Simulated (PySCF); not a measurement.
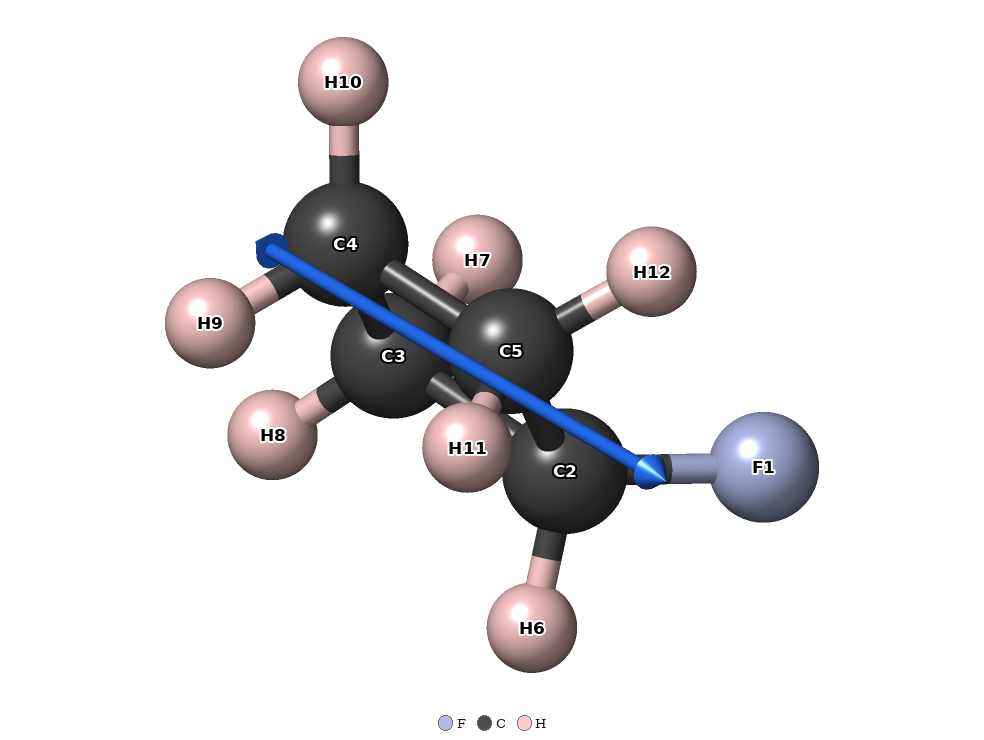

The double arrow shows the direction of the transition dipole to excited singlet state 3 (its length means nothing). Geometry: a frame of a GFN2-xTB molecular-dynamics simulation, not a minimum. Properties computed with TDDFT PBE0/def2-SVPD, vertical, gas phase, core orbitals frozen in the response (PySCF 2.14.0).

Give its energy, strength and character.

Answer. 8.19 eV (151 nm), oscillator strength 0.028, mainly HOMO−1 → LUMO (weight 0.98); transition dipole 0.94 D.

The TDDFT PBE0/def2-SVPD run behind this (12 atoms in its input) needed 9.2 s (wall time) on one thread of Arm Neoverse V2, with a peak memory of 0.68 GiB. The host was shared with other jobs, which can slow a run.
